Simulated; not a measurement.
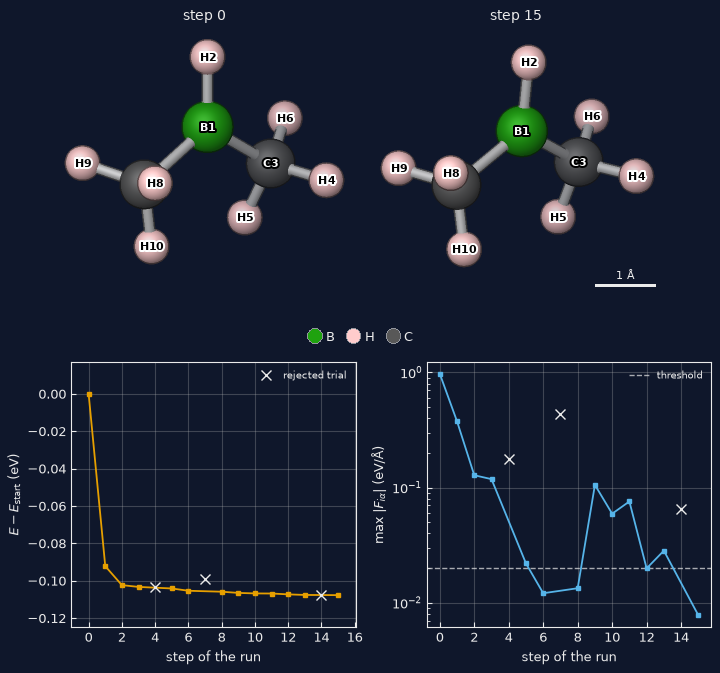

First and last geometry of a relaxation of C2H7B, with the history of the run. The picture is a ball-and-stick view, seen from a free direction.

The run prepares the start of a later molecular dynamics calculation, from a guessed geometry.

All numbers below come from an electronic-structure code, RHF/def2-SVP.

Input
```yaml
crystal:
  periodic: [false, false, false]
  atoms:
    - { symbol: B, position_ang: [0.0, 0.0, 0.0] }
    - { symbol: H, position_ang: [0.0, 0.0, 1.19] }
    - { symbol: C, position_ang: [1.3856, 0.0, -0.8] }
    - { symbol: H, position_ang: [1.7152, -1.0462, -0.9702] }
    - { symbol: H, position_ang: [1.2491, 0.508, -1.7774] }
    - { symbol: H, position_ang: [2.1552, 0.5381, -0.2082] }
    - { symbol: C, position_ang: [-1.3856, 0.0, -0.8] }
    - { symbol: H, position_ang: [-1.9458, -0.9305, -0.5708] }
    - { symbol: H, position_ang: [-1.9898, 0.8797, -0.4946] }
    - { symbol: H, position_ang: [-1.1839, 0.0508, -1.8903] }
basis:
  gaussian: { orbitals: def2-SVP }
hamiltonian:
  xc: hf
relax:
  f_tol: 0.02
  max_steps: 40
```

Launched with:
```bash
dft run input.yaml --threads 1 --pin off --max-ram 2048MiB --backend cpu --events-out ev --progress --plain --runs-dir out
```

> Did the run converge, and what did it change?

It converged. The energy falls by 0.108 eV in 12 accepted moves (15 points after the start). The largest force component goes from 0.97 to 0.0078 eV/Å. The line search rejected the trial steps at points 4, 7, 14 of the run, counted from 0. The forces were under the threshold at step 6 (counted from 0), but the run went on from there. H8 moves most after the best rigid fit: 0.30 Å. By element the largest moves are H 0.30 Å, B 0.10 Å, C 0.08 Å. Near-neighbour distances that change, for instance: B1–C3 1.600 → 1.579 Å, C3–H5 1.110 → 1.092 Å, B1–H2 1.190 → 1.208 Å, C3–H4 1.110 → 1.100 Å. Among the angles between lasting bonds that change: B1–C3–H5 109.5° → 114.3°, B1–C3–H6 109.5° → 113.2°, C3–B1–C7 120.0° → 123.5°. Among other motions, groups turn about B1–C7 by about 20°.

Limits of the set-up: Hartree-Fock leaves out electron correlation.

Timing: the run behind this (10 atoms in its input) took 17 s (wall time) on one thread of Arm Neoverse V1, with a peak memory of 0.13 GiB. The host was shared, and the program was a development build.
